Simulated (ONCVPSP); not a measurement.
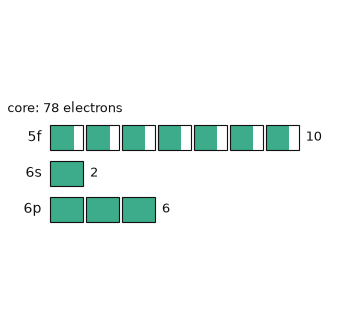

The valence shells of the reference configuration: a box for each of the 2l + 1 orbitals, shaded by the share of the shell that is filled, with the electron count at the right.

## Pseudopotential generation: Cf (part 1 of 2)

System: californium (Cf, Z = 98), core [Xe] 4f14 5d10, reference valence 5f10 6s2 6p6 (an ion of charge +2), valence charge 20.
Method: ONCV potential, PBEsol, fully relativistic, made with ONCVPSP 4.0.1.

**Input file**
```
# ATOM AND REFERENCE CONFIGURATION
# atsym  z   nc   nv     iexc    psfile
  Cf 98.00   13    3  -116133      upf
#
#   n    l    f
    1    0    2.00
    2    0    2.00
    2    1    6.00
    3    0    2.00
    3    1    6.00
    3    2   10.00
    4    0    2.00
    4    1    6.00
    4    2   10.00
    4    3   14.00
    5    0    2.00
    5    1    6.00
    5    2   10.00
    5    3   10.00
    6    0    2.00
    6    1    6.00
#
# PSEUDOPOTENTIAL AND OPTIMIZATION
# lmax
    3
#
#   l,   rc,      ep,       ncon, nbas, qcut
    0    1.40    0.00    4    8    4.10
    1    2.10    0.00    3    7    7.80
    2    1.75    0.05    3    8    5.80
    3    1.45    0.00    4    9    9.50
#
# LOCAL POTENTIAL
# lloc, lpopt,  rc(5),   dvloc0
    4    5    1.05    2.00
#
# VANDERBILT-KLEINMAN-BYLANDER PROJECTORs
# l, nproj, debl
    0    2    2.00
    1    1    3.40
    2    2    0.35
    3    1    0.40
#
# MODEL CORE CHARGE
# icmod, fcfact, rcfact
    3    3.00    1.00
#
# LOG DERIVATIVE ANALYSIS
# epsh1, epsh2, depsh
   -4.00    5.00    0.02
#
# OUTPUT GRID
# rlmax, drl
    6.00    0.01
#
# TEST CONFIGURATIONS
# ncnf
    4
# nvcnf
#   n    l    f
    4
    5    3   10.00
    6    0    2.00
    6    1    6.00
    7    0    2.00
#
    4
    5    3   10.00
    6    0    2.00
    6    1    6.00
    7    0    1.00
#
    3
    5    3    9.00
    6    0    2.00
    6    1    6.00
#
    4
    5    3   10.00
    6    0    2.00
    6    1    5.00
    7    0    2.00
#
```

Launched with:
```bash
oncvpspr.x < Cf.dat > Cf.out
```

**The program's output (extracts)**
```
ONCVPSP  (Optimized Norm-Conservinng Vanderbilt PSeudopotential)
relativistic version 4.0.1

#   n    l    f        energy (Ha)
    1    0    2.00    -4.9767986D+03
    2    0    2.00    -9.5283050D+02
    2    1    6.00    -7.2650908D+02    -9.2020218D+02
    3    0    2.00    -2.4561826D+02
    3    1    6.00    -1.8549542D+02    -2.3086946D+02
    3    2   10.00    -1.5406204D+02    -1.6290115D+02
    4    0    2.00    -6.5165906D+01
    4    1    6.00    -4.6210761D+01    -5.8417388D+01
    4    2   10.00    -3.3523782D+01    -3.5710836D+01
    4    3   14.00    -1.9086070D+01    -1.9685491D+01
    5    0    2.00    -1.5232345D+01
    5    1    6.00    -9.3846089D+00    -1.2493032D+01
    5    2   10.00    -4.9578055D+00    -5.4185751D+00
    5    3   10.00    -6.4138426D-01    -7.0123297D-01
    6    0    2.00    -2.5864515D+00
    6    1    6.00    -1.3045535D+00    -1.7841186D+00

Reference configufation results
  iterations    25
  all-electron total energy (Ha)   -3.31006328D+04

Begin loop to  construct optimized pseudo wave functions
and semi-local pseudopoentials for all angular momenta

WARNING wellstate: negative energy specified for n= 7 l=  0
WARNING scattering state with energy  0.25000000
WARNING will be used for the first projector

   Wellstate for l =  0  n =  8 kap= -1
     eigenvalue =   0.2500
     asymptotic potential =   0.7500
     half-point radius =  4.4573

Calculating optimized projector #   1

 for l=   0

    Fraction of norm inside rc  0.627385
    Optimizing pswf for qcut=   4.11 a_B^-1,  ecut=   8.45 Ha
    Residual kinetic energy error=  7.68D-02 Ha

    Energy error per electron        Cutoff
         Ha          eV             Ha
         0.01000     0.27211       44.76
         0.00100     0.02721       85.42
         0.00010     0.00272       98.55
         0.00001     0.00027      153.10

Calculating optimized projector #   2

 for l=   0

    Fraction of norm inside rc  0.036112
    Optimizing pswf for qcut=   4.11 a_B^-1,  ecut=   8.45 Ha
    Residual kinetic energy error=  2.02D-02 Ha

    Energy error per electron        Cutoff
         Ha          eV             Ha
         0.01000     0.27211       10.17
         0.00100     0.02721       29.88
         0.00010     0.00272       79.45
         0.00001     0.00027      122.93

Calculating optimized projector #   1

 for l=   1

    Fraction of norm inside rc  0.774608
    Optimizing pswf for qcut=   7.80 a_B^-1,  ecut=  30.39 Ha
    Residual kinetic energy error=  2.71D-08 Ha

    Energy error per electron        Cutoff
         Ha          eV             Ha
         0.01000     0.27211       13.22
         0.00100     0.02721       18.06
         0.00010     0.00272       21.57
         0.00001     0.00027       24.58

Calculating optimized projector #   1

 for l=   1

    Fraction of norm inside rc  0.902156
    Optimizing pswf for qcut=   7.80 a_B^-1,  ecut=  30.39 Ha
    Residual kinetic energy error=  3.81D-08 Ha

    Energy error per electron        Cutoff
         Ha          eV             Ha
         0.01000     0.27211       12.49
         0.00100     0.02721       18.05
         0.00010     0.00272       21.73
         0.00001     0.00027       24.77

WARNING wellstate: moderately localized bound state found for n= 6 l=  2
WARNING scattering state with energy  0.05000000
WARNING will be used for the first projector

   Wellstate for l =  2  n =  7 kap= -3
     eigenvalue =   0.0500
     asymptotic potential =   0.5500
     half-point radius =  5.7573

   Wellstate for l =  2  n =  8 kap= -3
     eigenvalue =   0.4000
     asymptotic potential =   0.9000
     half-point radius =  7.1830

Calculating optimized projector #   1

 for l=   2

    Fraction of norm inside rc  0.085978
    Optimizing pswf for qcut=   5.80 a_B^-1,  ecut=  16.84 Ha
    Residual kinetic energy error=  5.77D-06 Ha

    Energy error per electron        Cutoff
         Ha          eV             Ha
         0.01000     0.27211        4.07
         0.00100     0.02721        6.00
         0.00010     0.00272       12.99
         0.00001     0.00027       16.34

Calculating optimized projector #   2

 for l=   2

    Fraction of norm inside rc  0.060839
    Optimizing pswf for qcut=   5.80 a_B^-1,  ecut=  16.84 Ha
    Residual kinetic energy error=  3.28D-05 Ha

    Energy error per electron        Cutoff
         Ha          eV             Ha
         0.01000     0.27211        4.13
         0.00100     0.02721        5.87
         0.00010     0.00272       12.53
         0.00001     0.00027       63.33

   Wellstate for l =  2  n =  6 kap=  2
     eigenvalue =   0.0500

   Wellstate for l =  2  n =  8 kap=  2
     eigenvalue =  -0.1290

Calculating optimized projector #   1

 for l=   2

    Fraction of norm inside rc  0.215808
    Optimizing pswf for qcut=   5.80 a_B^-1,  ecut=  16.84 Ha
    Residual kinetic energy error=  9.55D-06 Ha

    Energy error per electron        Cutoff
         Ha          eV             Ha
         0.01000     0.27211        4.68
         0.00100     0.02721        6.78
         0.00010     0.00272       13.46
         0.00001     0.00027       17.08

Calculating optimized projector #   2

 for l=   2

    Fraction of norm inside rc  0.063847
    Optimizing pswf for qcut=   5.80 a_B^-1,  ecut=  16.84 Ha
    Residual kinetic energy error=  9.46D-05 Ha

    Energy error per electron        Cutoff
         Ha          eV             Ha
         0.01000     0.27211        4.54
         0.00100     0.02721        6.20
         0.00010     0.00272       14.52
         0.00001     0.00027      103.54

Calculating optimized projector #   1

 for l=   3

    Fraction of norm inside rc  0.741485
    Optimizing pswf for qcut=   9.49 a_B^-1,  ecut=  45.00 Ha
    Residual kinetic energy error=  8.16D-04 Ha

    Energy error per electron        Cutoff
         Ha          eV             Ha
         0.01000     0.27211       37.95
         0.00100     0.02721       44.40
         0.00010     0.00272      146.76
         0.00001     0.00027      176.51

Calculating optimized projector #   1

 for l=   3

    Fraction of norm inside rc  0.766751
    Optimizing pswf for qcut=   9.49 a_B^-1,  ecut=  45.00 Ha
    Residual kinetic energy error=  9.40D-04 Ha

    Energy error per electron        Cutoff
         Ha          eV             Ha
         0.01000     0.27211       38.32
         0.00100     0.02721       44.81
         0.00010     0.00272      149.66
         0.00001     0.00027      179.14

Construct Vanderbilt / Kleinmman-Bylander projectors

B matrix Hermiticity error, ll=  0  kap= -1
   1   2   -3.6240D-04

  Orthonormal projector coefficients  2.1977E+01  5.5769E+00

B matrix Hermiticity error, ll=  2  kap= -3
   1   2    1.2533D-05

  Orthonormal projector coefficients  8.3984E+00  2.4412E+00

B matrix Hermiticity error, ll=  2  kap=  2
   1   2   -4.6633D-05

  Orthonormal projector coefficients  7.8367E+00  1.6704E+00

 Orthonormal scalar projector coefficients, l =  1
  8.2971E+00  1.1041E-01

 Orthonormal spin-orbit projector coefficients, l =  1
 -1.8181E+00  1.0078E+00

 Orthonormal scalar projector coefficients, l =  2
  8.1441E+00  2.1487E+00  1.3722E-02  7.7530E-05

 Orthonormal spin-orbit projector coefficients, l =  2
  6.1722E-01 -1.8004E-01  9.6600E-02 -7.7077E-04

 Orthonormal scalar projector coefficients, l =  3
 -3.1009E+00 -1.9229E-03

 Orthonormal spin-orbit projector coefficients, l =  3
  5.5852E-02 -3.5586E-02

Model core correction analysis
  based on d2Exc/dn_idn_j

d2excae - all-electron derivatives

   -1.263730D-02   -1.165801D-02   -8.782527D-03
   -1.165795D-02   -1.632134D-02   -1.281822D-02
   -8.782480D-03   -1.281823D-02   -1.389886D-02

d2excps - pseudofunction derivatives with no core correction

   -2.662466D-02   -2.146423D-02   -1.505504D-02
   -2.146426D-02   -2.368149D-02   -1.858091D-02
   -1.505498D-02   -1.858094D-02   -1.978031D-02

rms 2nd derivative error    8.312248E-03

rmatch, rhocmatch    0.9472   17.1015

Teter function model core charge with specified parameters

d2excps - pseudofunction derivatives with core correction

   -2.384359D-02   -1.997891D-02   -1.454707D-02
   -1.997883D-02   -2.288616D-02   -1.839608D-02
   -1.454698D-02   -1.839612D-02   -1.973850D-02

rms 2nd derivative error    7.226021E-03

Pseudoatom total energy -124.341365

Diagnostic tests using Vanderbilt-Kleinman-Bylander pseudopotentials
  relativistic with J = L +/- 1/2 projectors

   l  kap   rcore       rmatch      e in        delta e    norm test   slope test

   0  -1   1.4057742   1.4484565  -2.5864515  -0.0000207   1.0002100   1.0002414
   0  -1   1.4057742   1.4484565   0.2500000   0.0000061   1.0005451   1.0005451

   1  -2   2.1114376   2.1755454  -1.3045535  -0.0000061   0.9999959   1.0000069
   1   1   2.1114376   2.1755454  -1.7841186  -0.0000026   0.9999975   0.9999955

   2  -3   1.7540455   1.8073021   0.0500000  -0.0000287   0.9999678   0.9999678
   2   2   1.7540455   1.8073021  -0.4790235  -0.0000159   0.9999951   0.9999951
   2  -3   1.7540455   1.8073021   0.4000000   0.0001467   1.0000022   1.0000022
   2   2   1.7540455   1.8073021   0.3886326   0.0003037   1.0000833   1.0000833

   3  -4   1.4571472   1.5013894  -0.6413843  -0.0000095   0.9999961   1.0000274
   3   3   1.4571472   1.5013894  -0.7012330   0.0000184   1.0000147   0.9999548

Diagnostic tests using Vanderbilt-Kleinman-Bylander pseudopotentials
  relativistic with scalar and spin-orbit non-local projectors

   l  kap   rcore       rmatch      e in        delta e    norm test   slope test

   0  -1   1.4057742   1.4484565  -2.5864515  -0.0000207   1.0002100   1.0002414
   0  -1   1.4057742   1.4484565   0.2500000   0.0000061   1.0005451   1.0005451

   1  -2   2.1114376   2.1755454  -1.3045535  -0.0000061   0.9999959   1.0000069
   1   1   2.1114376   2.1755454  -1.7841186  -0.0000026   0.9999975   0.9999955

   2  -3   1.7540455   1.8073021   0.0500000  -0.0000377   0.9999666   0.9999666
   2   2   1.7540455   1.8073021  -0.4790235  -0.0000255   0.9999939   0.9999939
   2  -3   1.7540455   1.8073021   0.4000000   0.0001386   1.0000009   1.0000009
   2   2   1.7540455   1.8073021   0.3886326   0.0002965   1.0000819   1.0000819

   3  -4   1.4571472   1.5013894  -0.6413843   0.0001790   0.9999293   1.0001896
   3   3   1.4571472   1.5013894  -0.7012330   0.0002229   0.9999378   1.0000956

Ghost test for J = L + 1/2

 Testing for bound ghosts
   n   l    E NL Schr. Eq   E Basis Diag.   E Cutoff

       0                       -6.690627    132.57  WARNING - GHOST(-)
   1   0       -2.586472       -2.586340    132.57

       1                       -5.718018     35.02  WARNING - GHOST(-)
   2   1       -1.304560       -1.304511     35.02

   3   2       -0.469366       -0.446693    111.30

   4   3       -0.641394       -0.639302    183.19

 Testing for highly-localized positive-energy ghosts
       l    <radius>/rc     E Basis Diag.   E Cutoff

       2        0.428835        2.173640    111.30  WARNING - GHOST(+)

Ghost test for J = L - 1/2

 Testing for bound ghosts
   n   l    E NL Schr. Eq   E Basis Diag.   E Cutoff

       0                       -6.690627    132.57  WARNING - GHOST(-)
   1   0       -2.586472       -2.586340    132.57

       1                       -3.176988     35.02  WARNING - GHOST(-)
   2   1       -1.784121       -1.784081     35.02

   3   2       -0.497625       -0.479842    111.30

   4   3       -0.701215       -0.699715    183.19

 Testing for highly-localized positive-energy ghosts
       l    <radius>/rc     E Basis Diag.   E Cutoff

       2        0.496923        2.471451    111.30  WARNING - GHOST(+)

Test configuration 0

   n   l kap    f        eae           eps        diff
   1   0  -1  2.0000-4976.79858094
   2   0  -1  2.0000 -952.83049992
   2   1  -2  4.0000 -726.50907843
   2   1   1  2.0000 -920.20218235
   3   0  -1  2.0000 -245.61826124
   3   1  -2  4.0000 -185.49542346
   3   1   1  2.0000 -230.86946440
   3   2  -3  6.0000 -154.06203860
   3   2   2  4.0000 -162.90115436
   4   0  -1  2.0000  -65.16590645
   4   1  -2  4.0000  -46.21076114
   4   1   1  2.0000  -58.41738835
   4   2  -3  6.0000  -33.52378214
   4   2   2  4.0000  -35.71083599
   4   3  -4  8.0000  -19.08606966
   4   3   3  6.0000  -19.68549134
   5   0  -1  2.0000  -15.23234462
   5   1  -2  4.0000   -9.38460891
   5   1   1  2.0000  -12.49303203
   5   2  -3  6.0000   -4.95780552
   5   2   2  4.0000   -5.41857514
   5   3  -4  5.7143   -0.64138426   -0.64139374   -9.49E-06
   5   3   3  4.2857   -0.70123297   -0.70121456    1.84E-05
   6   0  -1  2.0000   -2.58645147   -2.58647214   -2.07E-05
   6   1  -2  4.0000   -1.30455353   -1.30455965   -6.12E-06
   6   1   1  2.0000   -1.78411856   -1.78412116   -2.60E-06

    Total energies and differences
      AE_ref= -3.31006328E+04  AE_tst= -3.31006328E+04  dif=  0.00E+00
      PS_ref= -1.24341365E+02  PS_tst= -1.24341365E+02  dif=  0.00E+00
      PSP excitation error=  0.00E+00

Test configuration 1
```

(Continued in part 2.) Outcome of the run: generated, with a ghost state.

Time and hardware: the ONCVPSP run behind this took 7.9 s (wall time) on one thread (processor not recorded).
